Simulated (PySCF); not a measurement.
C₄H₁₁NOSi₂ (SMILES O=C(C/C=C\[SiH3])N[SiH3])

```yaml
atoms:
  - { symbol: O, position_ang: [2.3191, -1.4229, -0.0596] }
  - { symbol: C, position_ang: [1.2696, -0.8154, 0.0061] }
  - { symbol: C, position_ang: [-0.0883, -1.4876, 0.1575] }
  - { symbol: C, position_ang: [-1.0210, -1.0257, -0.9133] }
  - { symbol: C, position_ang: [-2.0348, -0.1853, -0.7363] }
  - { symbol: Si, position_ang: [-2.5956, 0.5731, 0.8943] }
  - { symbol: N, position_ang: [1.2760, 0.5279, -0.0484] }
  - { symbol: Si, position_ang: [2.8699, 1.2460, -0.2162] }
  - { symbol: H, position_ang: [0.0651, -2.5669, 0.0964] }
  - { symbol: H, position_ang: [-0.4802, -1.2353, 1.1455] }
  - { symbol: H, position_ang: [-0.7904, -1.4109, -1.9013] }
  - { symbol: H, position_ang: [-2.6149, 0.0782, -1.6129] }
  - { symbol: H, position_ang: [-3.7484, 1.4305, 0.6180] }
  - { symbol: H, position_ang: [-1.5253, 1.3932, 1.4819] }
  - { symbol: H, position_ang: [-2.9640, -0.4761, 1.8484] }
  - { symbol: H, position_ang: [0.3973, 1.0179, -0.0050] }
  - { symbol: H, position_ang: [3.4563, 0.7966, -1.4719] }
  - { symbol: H, position_ang: [2.5375, 2.6732, -0.2469] }
  - { symbol: H, position_ang: [3.6622, 0.8987, 0.9561] }
```

Geometry: GFN2-xTB.

These are results of PySCF, PBE0/pcSseg-1, SCF density, gas phase, non-relativistic, not measurements.

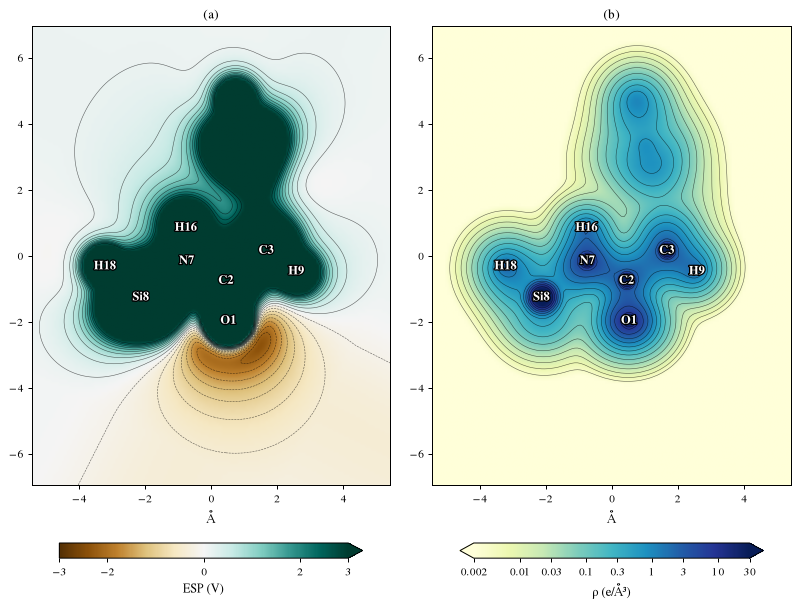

Figure 1. (a) electrostatic potential; (b) electron density on the plane of atoms N7, Si8 and H18.

> Interpret the plot.

The section cuts through O, C, N, Si and H sites.
C–O (1.21 Å): the density is about 3.3 e/Å³ at the midpoint.
C–N (1.34 Å): ρ at the midpoint is about 2.4 e/Å³.
Si–N (1.76 Å): ρ is about 1 e/Å³ halfway.
N–H (1.01 Å): the density is about 2.9 e/Å³ at the midpoint.
C–C (1.52 Å): ρ is about 1.7 e/Å³ halfway.
In this plane, outside the dense part of the molecule, the potential is most negative (−2.4 V) near O1.

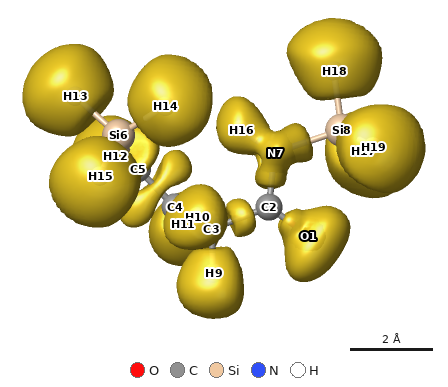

Figure 2. Isosurface of the electron localisation function at 0.75 (yellow), seen at an oblique angle. Only the valence region is drawn (cores and ρ < 0.01 e/Å³ removed).

> Describe the localisation domains.

The surface consists of three regions between bonded C–C atoms (shared pairs), one region between bonded C–Si atoms (shared pairs), ten regions around hydrogen nuclei, one region on O in which the atom's valence shell and bonds are merged and one joined region spread over several atoms (H, N), in which their bonds and any lone pairs are merged. Along the contacts the grid gives the following. C–O (1.21 Å): the ELF peaks at about 0.85 between the atoms; a short, multiple covalent bond. C–C (1.33 Å): the ELF peaks at about 0.90 between the atoms (a short, multiple covalent bond).

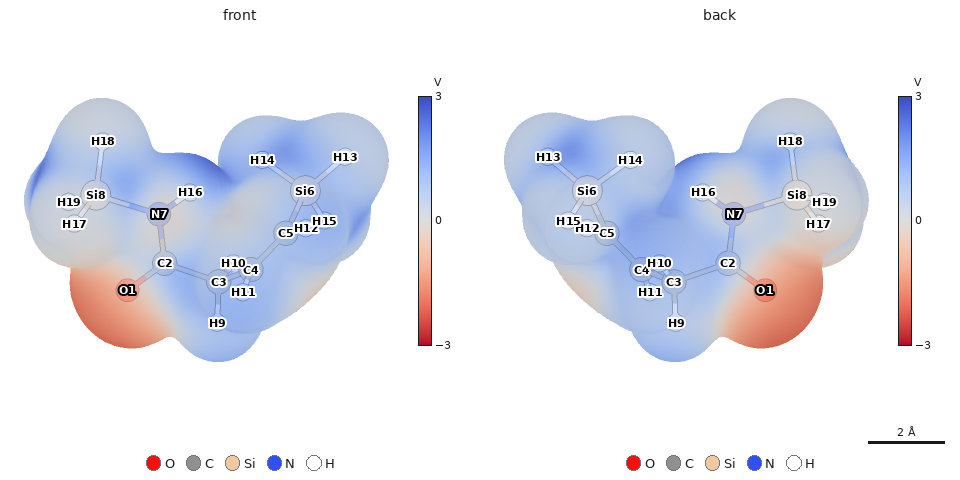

Figure 3. The electrostatic potential painted on the density surface at 0.004 e/bohr³, seen from the front and from behind; the colour scale runs from red (negative) to blue (positive).

> Describe the electrostatic potential map.

The most negative region (about −2.1 V) lies over O1, the most positive (about +2.4 V) over Si8 and H16. O1 is a likely acceptor of a hydrogen bond.

> What dipole moment does the calculation give?

Its dipole moment is 2.90 D.

The PBE0/pcSseg-1 NMR shielding run behind this (19 atoms in its input) took 52 s (wall time) on one thread of Arm Neoverse V1, with a peak memory of 0.93 GiB. The host was shared with other jobs.
